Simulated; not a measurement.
# Calculations on CH8ClNOSi

Part 1: Relaxation

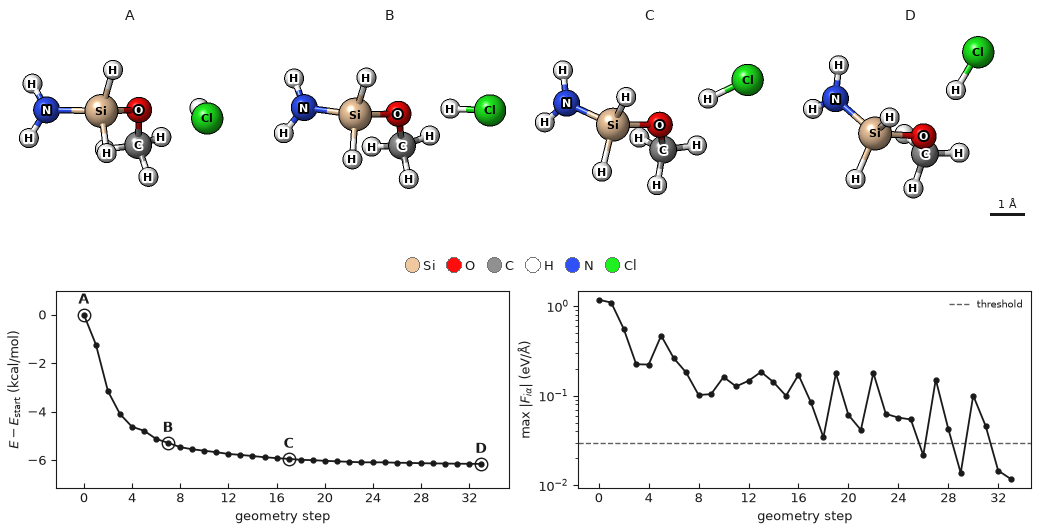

Frames of a relaxation of CH₈ClNOSi, marked on the history of the run. The picture is a ball-and-stick view, seen from a free direction.

The run was meant to prepare an end point of a later path (reaction) calculation, from a guessed geometry; whether the relaxed structure still is that end point isn't judged here.

Method: RKS PBE0-D4/6-31G*.

Input file:
```yaml
crystal:
  periodic: [false, false, false]
  atoms:
    - { symbol: Si, position_ang: [-0.978007, 0.216337, -0.052097] }
    - { symbol: O, position_ang: [0.708884, 0.560346, -0.220328] }
    - { symbol: C, position_ang: [1.62725, -0.504085, -0.095065] }
    - { symbol: H, position_ang: [-1.225999, -0.42104, 1.266531] }
    - { symbol: H, position_ang: [-1.585583, 1.550788, -0.235603] }
    - { symbol: "N", position_ang: [-1.602869, -0.886725, -1.205375] }
    - { symbol: H, position_ang: [0.734019, 2.075125, 1.458191] }
    - { symbol: Cl, position_ang: [-0.03249, 2.329571, 2.489178] }
    - { symbol: H, position_ang: [2.625085, -0.126877, -0.34008] }
    - { symbol: H, position_ang: [1.391857, -1.326092, -0.785144] }
    - { symbol: H, position_ang: [1.649459, -0.905852, 0.9286] }
    - { symbol: H, position_ang: [-1.650735, -0.685384, -2.193629] }
    - { symbol: H, position_ang: [-1.660971, -1.876112, -1.015178] }
basis:
  gaussian: { orbitals: "6-31G*" }
hamiltonian:
  xc: pbe0
  dispersion: d4
relax:
  f_tol: 0.03
  max_steps: 50
output:
  orbitals: {}
```

Launched with:
```bash
dft run input.yaml --threads 2 --pin off --max-ram 3072MiB --backend cpu --events-out ev --progress --plain --runs-dir out
```

Q: What happens along the run?

A: The energy falls by 6.16 kcal/mol in 33 geometry steps. The largest force component goes from 1.2 to 0.012 eV/Å. The forces were under the threshold at step 26 (counted from 0), but the run went on from there. The atom that moves furthest after the best rigid fit is Cl8 (2.73 Å). By element the largest moves are Cl 2.73 Å, H 1.65 Å, O 1.07 Å, Si 0.74 Å, C 0.46 Å, N 0.43 Å. Among the contacts that change: Si1–O2 1.730 → 1.687 Å, H7–Cl8 1.310 → 1.323 Å, O2–C3 1.411 → 1.419 Å, Si1–N6 1.714 → 1.709 Å. Bond angles that change, for instance: O2–Si1–H4 109.5° → 107.1°, Si1–O2–C3 118.4° → 120.5°. From step 0 to 7: Cl8 moves most (1.20 Å), energy −5.29 kcal/mol. From step 7 to 17: Cl8 moves most (1.08 Å), energy −0.66 kcal/mol. From step 17 to 33: Cl8 moves most (1.21 Å), energy −0.21 kcal/mol.

Limits of the set-up: the start holds two separate molecules, 2.3 Å apart at their closest, whose relative position is a soft coordinate.

Part 2: Relaxation

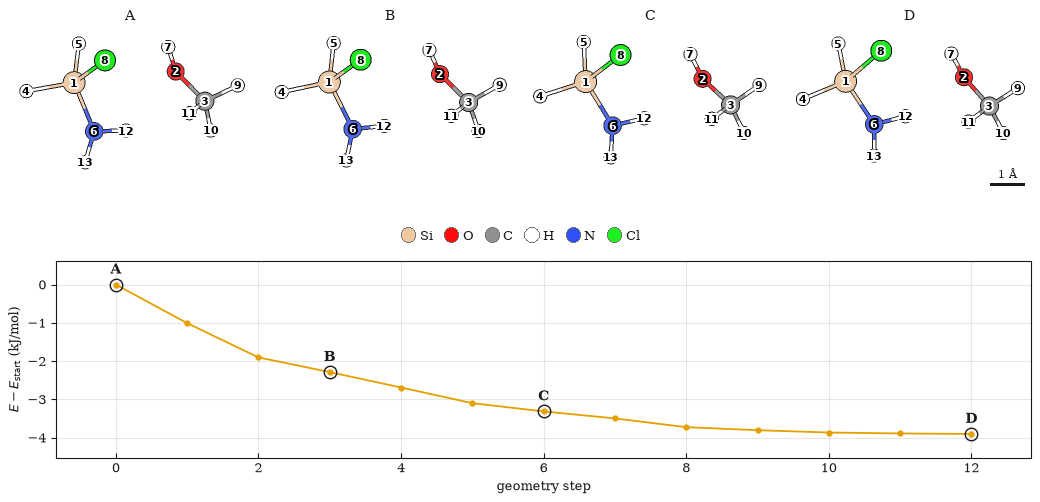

Frames of a relaxation of CH₈ClNOSi, marked on the history of the run. Style: ball-and-stick. Shown at a tilt.

The run was meant to prepare an end point of a later path (reaction) calculation, from a guessed geometry; whether the relaxed structure still is that end point isn't judged here.

Method: RKS PBE0-D4/6-31G* in the program.

The input:
```yaml
crystal:
  periodic: [false, false, false]
  atoms:
    - { symbol: Si, position_ang: [-1.757802, 0.446694, 0.515328] }
    - { symbol: O, position_ang: [1.072831, 0.794921, -0.630778] }
    - { symbol: C, position_ang: [1.976201, -0.24867, -0.321135] }
    - { symbol: H, position_ang: [-3.074514, 0.164478, 1.139474] }
    - { symbol: H, position_ang: [-1.704895, 1.768688, -0.150677] }
    - { symbol: "N", position_ang: [-1.43522, -0.815412, -0.582255] }
    - { symbol: H, position_ang: [1.035136, 1.367953, 0.14977] }
    - { symbol: Cl, position_ang: [-0.46409, 0.647235, 2.185717] }
    - { symbol: H, position_ang: [3.008267, 0.119463, -0.211671] }
    - { symbol: H, position_ang: [1.9529, -0.949148, -1.164888] }
    - { symbol: H, position_ang: [1.688478, -0.786333, 0.594821] }
    - { symbol: H, position_ang: [-0.595019, -0.739992, -1.139846] }
    - { symbol: H, position_ang: [-1.702373, -1.769877, -0.383861] }
basis:
  gaussian: { orbitals: "6-31G*" }
hamiltonian:
  xc: pbe0
  dispersion: d4
relax:
  f_tol: 0.03
  max_steps: 50
```

Launched with:
```bash
dft run input.yaml --threads 2 --pin off --max-ram 3072MiB --backend cpu --events-out ev --progress --plain --runs-dir out
```

**What happens along the run?**

After 12 geometry steps the energy has fallen by 3.90 kJ/mol. The largest force component goes from 0.19 to 0.018 eV/Å. The largest move after the best rigid fit is that of H5, 0.61 Å. Largest moves by element: H 0.61 Å, Cl 0.35 Å, O 0.32 Å, Si 0.26 Å, N 0.21 Å, C 0.20 Å. Near-neighbour distances that change, for instance: Si1–Cl8 2.122 → 2.107 Å, N6–H12 1.011 → 1.020 Å. Among the angles between lasting bonds that change: N6–Si1–Cl8 117.5° → 114.2°, H4–Si1–Cl8 103.2° → 106.0°, Si1–N6–H13 121.5° → 119.2°. Cost: 64 s on 2 threads of AMD EPYC 7R43 64-Core Processor (Zen 3) (shared host), peak memory 0.24 GiB. From step 0 to 3: H10 moves most (0.23 Å), energy −2.29 kJ/mol. From step 3 to 6: H5 moves most (0.30 Å), energy −1.03 kJ/mol. From step 6 to 12: H5 moves most (0.17 Å), energy −0.59 kJ/mol.

```tsv
step	E − E(0), kJ/mol	largest force component, eV/Å
0	0.00	0.1911
1	-1.01	0.1645
2	-1.90	0.0888
3	-2.29	0.0908
4	-2.69	0.1970
5	-3.10	0.1809
6	-3.31	0.1295
7	-3.50	0.0898
8	-3.73	0.0542
9	-3.81	0.0183
10	-3.87	0.0373
11	-3.89	0.0344
12	-3.90	0.0179
```

Limits of the set-up: the start holds two separate molecules, 2.3 Å apart at their closest, whose relative position is a soft coordinate.

Part 3: Path

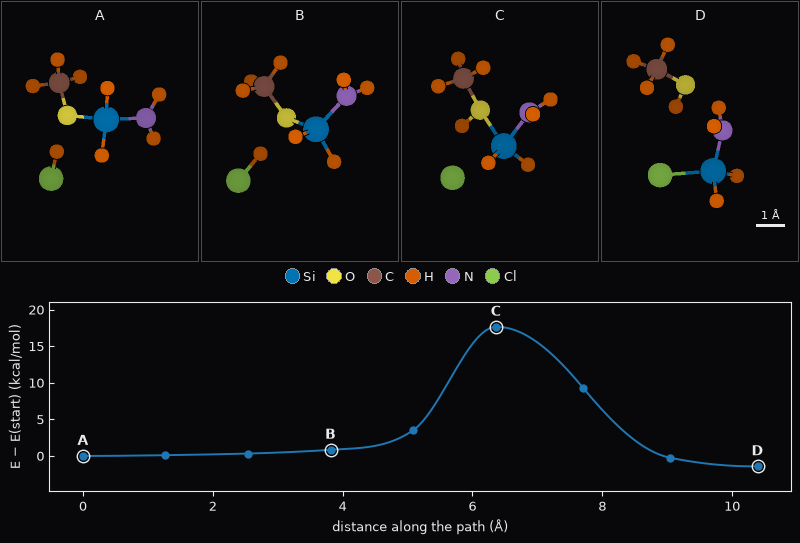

A nudged-elastic-band calculation for CH$_{8}$ClNOSi. Images are numbered from 0 (start) to 8 (end). Frames A to D are images 0, 3, 5, 8. The picture is a ball-and-stick view, seen at a tilt.

These are results of RKS PBE0-D4/6-31G* in the program, not measurements. Set-up: 7 movable images; climbing image; force threshold 0.05 eV/Å; iteration limit 33; starting path through a guess of the saddle point.

Q: Describe the mechanism and the energy profile.

A: The energy climbs by 17.7 kcal/mol to image 5 and then falls by 19.1 kcal/mol, so the end point sits at −1.4 kcal/mol. Breaking: Cl–H (1.32 → 2.74 Å), O–Si (1.69 → 3.57 Å). Forming: H–O (1.69 → 0.97 Å), Cl–Si (4.02 → 2.11 Å). The band converged in 19 iterations. The largest component of the band force went from 28 to 0.045 eV/Å. The climbing image converged on the top of the path. Its vibrational analysis gives one imaginary mode (120i cm⁻¹), as a transition state must have.
